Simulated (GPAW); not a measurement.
# How bonding lowers the inner potential of SiO₂

SiO₂ (space group P4₁2₁2, No. 92), a = 5.056 Å and c = 7.058 Å. An unrelaxed 14.1 Å thick slab with its faces normal to [001] was run with PBE in GPAW. The curves are averages over planes parallel to the faces: above, the electron density less that of free spherical atoms; below, what this does to the electrostatic potential. The atoms lie between 6.0 and 19.3 Å, with vacuum on both sides.

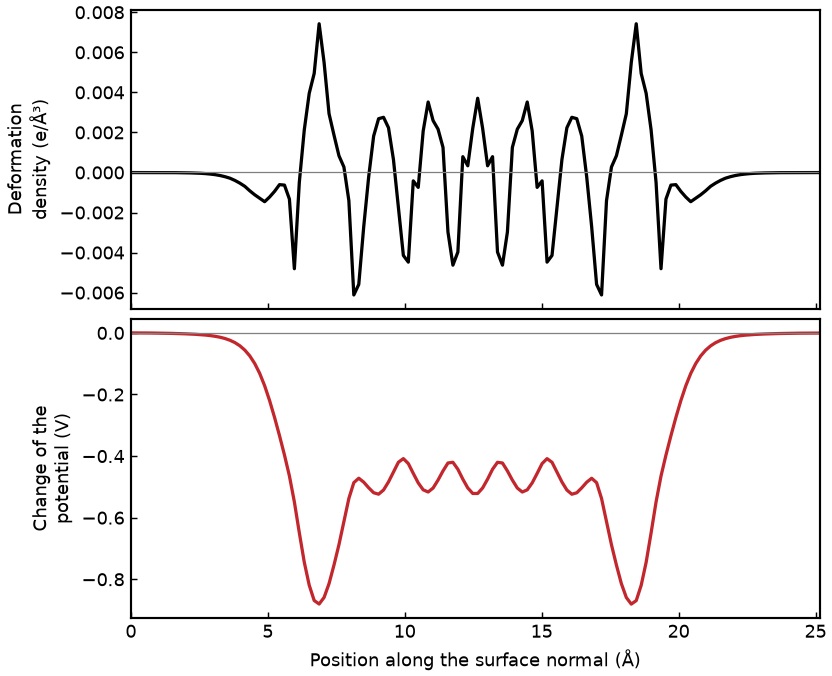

Averaged over the slab the potential changes by −0.59 V. Superposed free atoms alone have a mean inner potential of 10.55 V, so the slab comes to 9.96 V. Free atoms have wide outer clouds; in the solid these are drawn in, which lowers the mean potential. An electron wave that passes through is shifted in phase by this potential, which is how electron holography measures it.

Unless a measurement is named, the values are calculated.

What the underlying runs cost (GPAW, PBE, SiO2, cutoff 550 eV), all on 8 MPI ranks of Arm Neoverse N1, shared host:

| run | atoms | k-mesh | wall time |
| --- | --- | --- | --- |
| SCF and density | 12 | 4×4×3 | 27 s |
| slab of the crystal | – | 3×3×1 | 67 s |
